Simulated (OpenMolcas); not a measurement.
**One shape, several levels: GaPH4 (SMILES [PH2][GaH2])**

We compute a comparison of 6 runs (B3LYP/6-31G*, B2PLYP/pcseg-1, PBE0/def2-SVP, r2SCAN/def2-TZVP, MP2/def2-SVPD, MP2/cc-pVTZ) of GaPH4. 

The results are computed with OpenMolcas 26.06.

4 further runs of the same task are left out: 4 set aside as unsound or not needed.

**1. The system as given**

The species is GaPH4 (6 atoms), meant as a singlet with charge 0. SMILES: `[PH2][GaH2]`. Geometry: a GFN2-xTB relaxation, a rough one for these elements and not checked as a minimum.

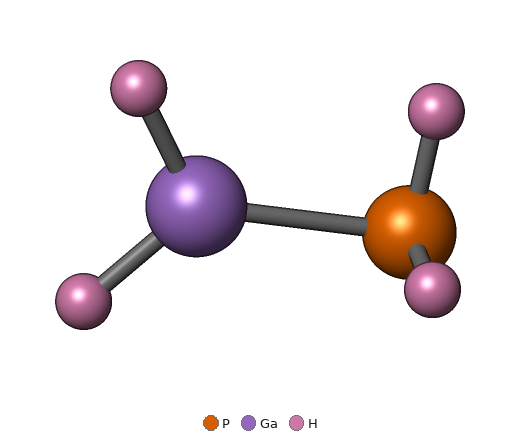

Viewed from a chosen angle; phosphorus orange, gallium purple, hydrogen pink.

**2. Energy and gradient at B3LYP/6-31G(d) (Cartesian functions) (run 1)**

run.input

```
>>> EXPORT MOLCAS_PRINT=2

&GATEWAY
  BASLIB=$CurrDir
  COORD
  6
  angstrom
  P       -0.669110      -1.333910       0.250930
  Ga      -0.065680       0.909150       0.060020
  H        0.593750      -1.624770       0.792310
  H       -0.203860      -1.564710      -1.052890
  H        0.702380       1.562830      -1.180390
  H       -0.357480       2.051420       1.130020
  BASIS=6-31Gs
  GROUP=NoSym

&SEWARD
  GRIDINPUT
  Grid=UltraFine
  End of Grid

&SCF
  KSDFT=B3LYP
  THRESHOLDS=1e-10 1e-07 1e-07 1e-05
  PRORBITALS=1 1

&ALASKA
```

The basis set 6-31G* is read from a file made from the Basis Set Exchange's data (not shown).

Started as:

```
$ export MOLCAS_MEM=1860
$ pymolcas run.input > run.log
```

Standard output:

```text
--- Start Module: gateway ---
[...]
--- Stop Module: gateway /rc=_RC_ALL_IS_WELL_ ---
[...]
      Basis functions           62
[...]
--- Start Module: scf ---
[...]
       Convergence after  14 Iterations
[...]
::    Total KS-DFT energy                           -2268.3663357836
[...]
      Total spin, S                                     0.0000000000
[...]
      Total electronic charge=   50.000000
      Total            charge=   -0.000000
[...]
      Dipole Moment (debye):
      Origin of the operator (angstrom)=   -0.2358    0.2095    0.1116
                   X=  5.5541E-01               Y= -3.0404E-01               Z= -2.5141E-01           Total=  6.8127E-01
      Quadrupole Moment (debye*angstrom):
[...]
--- Stop Module: scf /rc=_RC_ALL_IS_WELL_ ---
[...]
--- Start Module: alaska ---
[...]
 *              Molecular gradients               *
 **************************************************
  Irreducible representation: a
 ------------------------------------------------------------------------------------------
                              X                       Y                       Z
 ------------------------------------------------------------------------------------------
  P1                1.11494530121927E-02   -2.23612073756740E-03   -1.33712411407050E-03
  GA2              -4.80402636174215E-03   -1.66744640636374E-02    6.98320003357455E-04
  H3               -8.93257169122919E-03    1.99282716709748E-03   -6.94292278651210E-03
  H4               -1.63421916946604E-03    4.31614792709656E-03    9.46404586308258E-03
  H5                2.22169790625726E-03    6.61869615443678E-03    1.24532103767105E-03
  H6                1.99966630395931E-03    5.98291355257086E-03   -3.12764000352095E-03
 ------------------------------------------------------------------------------------------
--- Stop Module: alaska /rc=_RC_ALL_IS_WELL_ ---
[...]
```

Wall time 17 s (1 thread of Arm Neoverse V1, shared host); peak memory 0.4 GiB.

**3. The energy at B2PLYP/pcseg-1 (run 2)**

geom.xyz

```xyz
6

P     -0.669110    -1.333910     0.250930
Ga    -0.065680     0.909150     0.060020
H      0.593750    -1.624770     0.792310
H     -0.203860    -1.564710    -1.052890
H      0.702380     1.562830    -1.180390
H     -0.357480     2.051420     1.130020
```

mol.input

```
&gateway
 baslib=$CurrDir
 coord=geom.xyz
 basis=pcseg-1
 group=NoSym

&seward
 gridinput
 Grid=UltraFine
 End of Grid

&scf
 ksdft=B2PLYP_SCF
 thresholds=1e-10 1e-07 1e-07 1e-05
 prorbitals=1

&mbpt2
 frozen=14
```

The basis set pcseg-1 is read from a file made from the Basis Set Exchange's data (not shown).

Started as:

```
$ export MOLCAS_MEM=1860
$ pymolcas mol.input > mol.log
```

Standard output:

```text
--- Start Module: gateway ---
[...]
--- Stop Module: gateway /rc=_RC_ALL_IS_WELL_ ---
[...]
      Basis functions           65
[...]
--- Start Module: scf ---
[...]
       Convergence after  12 Iterations
[...]
::    Total KS-DFT energy                           -2267.7136254886
[...]
      Total spin, S                                     0.0000000000
[...]
      Total electronic charge=   50.000000
      Total            charge=   -0.000000
[...]
      Dipole Moment (debye):
      Origin of the operator (angstrom)=   -0.2358    0.2095    0.1116
                   X=  5.0446E-01               Y= -3.2998E-01               Z= -2.2932E-01           Total=  6.4494E-01
      Quadrupole Moment (debye*angstrom):
[...]
--- Stop Module: scf /rc=_RC_ALL_IS_WELL_ ---
[...]
--- Start Module: mbpt2 ---
[...]
 ###    WARNING: MP2 implementation intended for RHF references only         ###
 ###############################################################################
MBPT2 WARNING: Reference function according to RunFile:KS-DFT
I'll assume you know what you're doing and continue
WARNING!
Default frozen orbitals as non valence orbitals is overwritten by user input.
Default values:  19
[...]
       Reference weight ( Cref**2 )         =        0.86588
::    Total MBPT2 energy                            -2267.9656537193
[...]
      Total MBPT2 calculations                           0.11      0.12
--- Stop Module: mbpt2 /rc=_RC_ALL_IS_WELL_ ---
[...]
```

Run time: 11 s. Hardware: 1 thread of Arm Neoverse V1, shared host; peak memory 0.4 GiB.

**4. Energy and gradient at PBE0/def2-SVP (run 3)**

test.inp

```
* GaH4P Kohn-Sham DFT
&GATEWAY
BASLIB = $CurrDir
COORD
6
angstrom
P       -0.669110      -1.333910       0.250930
Ga      -0.065680       0.909150       0.060020
H        0.593750      -1.624770       0.792310
H       -0.203860      -1.564710      -1.052890
H        0.702380       1.562830      -1.180390
H       -0.357480       2.051420       1.130020
BASIS = def2-SVP
GROUP = NoSym
&SEWARD
GRIDINPUT
Grid=UltraFine
End of Grid
&SCF
KSDFT = PBE0
THRESHOLDS = 1e-10 1e-07 1e-07 1e-05
PRORBITALS = 1 2
&ALASKA
```

The basis set def2-SVP is read from a file made from the Basis Set Exchange's data (not shown).

Started as:

```
$ export MOLCAS_MEM=1860
$ pymolcas test.inp > test.log
```

Standard output:

```text
--- Start Module: gateway ---
[...]
--- Stop Module: gateway /rc=_RC_ALL_IS_WELL_ ---
[...]
      Basis functions           70
[...]
--- Start Module: scf ---
[...]
       Convergence after  13 Iterations
[...]
::    Total KS-DFT energy                           -2267.8475280613
[...]
      Total spin, S                                     0.0000000000
[...]
      Total electronic charge=   50.000000
      Total            charge=   -0.000000
[...]
      Dipole Moment (debye):
      Origin of the operator (angstrom)=   -0.2358    0.2095    0.1116
                   X=  5.6238E-01               Y= -3.2219E-01               Z= -2.3425E-01           Total=  6.8916E-01
      Quadrupole Moment (debye*angstrom):
[...]
--- Stop Module: scf /rc=_RC_ALL_IS_WELL_ ---
[...]
--- Start Module: alaska ---
[...]
 *              Molecular gradients               *
 **************************************************
  Irreducible representation: a
 ------------------------------------------------------------------------------------------
                              X                       Y                       Z
 ------------------------------------------------------------------------------------------
  P1                1.27267989147253E-02   -6.51575899298251E-03   -2.45264270021739E-03
  GA2              -4.50474777061682E-03   -1.48670220210469E-02    9.67173561231549E-04
  H3               -1.04650601234235E-02    2.09258224650899E-03   -7.15800788651344E-03
  H4               -2.56836311589215E-03    4.40824851330701E-03    1.09706421990960E-02
  H5                3.02816876292500E-03    7.53002094168620E-03   -1.38247264804825E-04
  H6                1.78320333225768E-03    7.35192931255124E-03   -2.18891790880438E-03
 ------------------------------------------------------------------------------------------
--- Stop Module: alaska /rc=_RC_ALL_IS_WELL_ ---
[...]
```

Wall time 16 s (1 thread of Arm Neoverse V1, shared host); peak memory 0.41 GiB.

Runs 4 to 5 aren't shown in full; the table further down has their settings and results.

**5. Energy and gradient at MP2/cc-pVTZ (run 6)**

run.input

```
&GATEWAY
COORD
6
angstrom
P       -0.669110      -1.333910       0.250930
Ga      -0.065680       0.909150       0.060020
H        0.593750      -1.624770       0.792310
H       -0.203860      -1.564710      -1.052890
H        0.702380       1.562830      -1.180390
H       -0.357480       2.051420       1.130020
BASIS
cc-pVTZ
GROUP
NoSym
&SEWARD
&SCF
PRORBITALS
0
&MBPT2
FROZEN
14
GRDT
&ALASKA
```

Started as:

```
$ export MOLCAS_MEM=1860
$ pymolcas run.input > run.log
```

Standard output:

```text
--- Start Module: gateway ---
[...]
--- Stop Module: gateway /rc=_RC_ALL_IS_WELL_ ---
[...]
      Basis functions          133
[...]
       Convergence after  10 Iterations
[...]
::    Total SCF energy                              -2266.3517123402
[...]
      Total spin, S                                     0.0000000000
[...]
      Total electronic charge=   50.000000
      Total            charge=   -0.000000
[...]
--- Start Module: mbpt2 ---
[...]
WARNING!
Default frozen orbitals as non valence orbitals is overwritten by user input.
Default values:  19
[...]
       Reference weight ( Cref**2 )         =        0.88374
::    Total MBPT2 energy                            -2266.6780261231
[...]
      Dipole Moment (debye):
      Origin of the operator (angstrom)=   -0.2358    0.2095    0.1116
                   X=  3.6732E-01               Y= -3.1428E-01               Z= -1.6729E-01           Total=  5.1154E-01
      Quadrupole Moment (debye*angstrom):
[...]
      Total MBPT2 calculations                          29.49     34.11
--- Stop Module: mbpt2 /rc=_RC_ALL_IS_WELL_ ---
[...]
--- Start Module: alaska ---
[...]
 *              Molecular gradients               *
 **************************************************
  Irreducible representation: a
 ------------------------------------------------------------------------------------------
                              X                       Y                       Z
 ------------------------------------------------------------------------------------------
  P1                4.67194338996890E-03   -6.86568651985198E-03    1.12993900980385E-03
  GA2              -5.78291358366645E-03   -1.77296061958323E-02    1.93843345127065E-03
  H3               -4.99697793356724E-03    4.63222207533809E-04   -4.75607582836624E-03
  H4               -5.44421141284612E-04    2.72316991820287E-03    4.87036771191995E-03
  H5                5.73828793625974E-03    9.90655531445972E-03   -4.47100340832129E-03
  H6                9.14081332257344E-04    1.15023452753924E-02    1.28833906375947E-03
 ------------------------------------------------------------------------------------------
--- Stop Module: alaska /rc=_RC_ALL_IS_WELL_ ---
[...]
```

It took 71 s on 1 thread of Arm Neoverse V1, shared host; peak memory 1.3 GiB.

**6. Overview of the runs**

| run | level | Cartesian functions | task | energy (Eh) | dipole moment (D) of the reference | HOMO energy (eV) | LUMO energy (eV) | wall time |
| --- | --- | --- | --- | --- | --- | --- | --- | --- |
| 1 | B3LYP/6-31G* (Cartesian functions) | yes | gradient | -2268.366336 | 0.68 | -7.19 | -2.03 | 17 s |
| 2 | B2PLYP/pcseg-1 | no | energy | -2267.781673 | 0.64 | -8.39 | -0.87 | 11 s |
| 3 | PBE0/def2-SVP | no | gradient | -2267.847528 | 0.69 | -7.45 | -1.81 | 16 s |
| 4 | r2SCAN/def2-TZVP | no | gradient | -2268.560534 | 0.56 | -6.67 | -2.38 | 51 s |
| 5 | MP2/def2-SVPD | no | energy | -2266.301820 | 0.55 | -9.89 | 0.99 | 7.8 s |
| 6 | MP2/cc-pVTZ | no | gradient | -2266.678026 | 0.53 | -9.87 | 0.92 | 71 s |

**7. What came out**

```
                                           quantity           value
                                run 6: total energy  -2266.67803 Eh
          run 6: dipole moment (mean-field density)          0.53 D
         run 6: HOMO energy (Hartree–Fock orbitals)        -9.87 eV
         run 6: LUMO energy (Hartree–Fock orbitals)         0.92 eV
       run 6: HOMO–LUMO gap (Hartree–Fock orbitals)        10.79 eV
run 6: correlation energy (14 core orbitals frozen)      -326.3 mEh
                    run 6: largest force on an atom      0.964 eV/Å
```

In words: Over runs 1, 2, 3, 4 the dipole moment (its size) runs from 0.56 D (r2SCAN/def2-TZVP) to 0.69 D (PBE0/def2-SVP). The two ends differ in method and basis. Over runs 1, 2, 3, 4 the HOMO–LUMO gap runs from 4.29 eV (r2SCAN/def2-TZVP) to 7.51 eV (B2PLYP/pcseg-1). A double hybrid's value is that of its SCF part. For B2PLYP the log adds the whole second-order term; the table takes 0.27 of it, as the functional is defined. Totals of different functionals can't be ranked against each other. All runs together took 2.9 min, the longest 71 s.
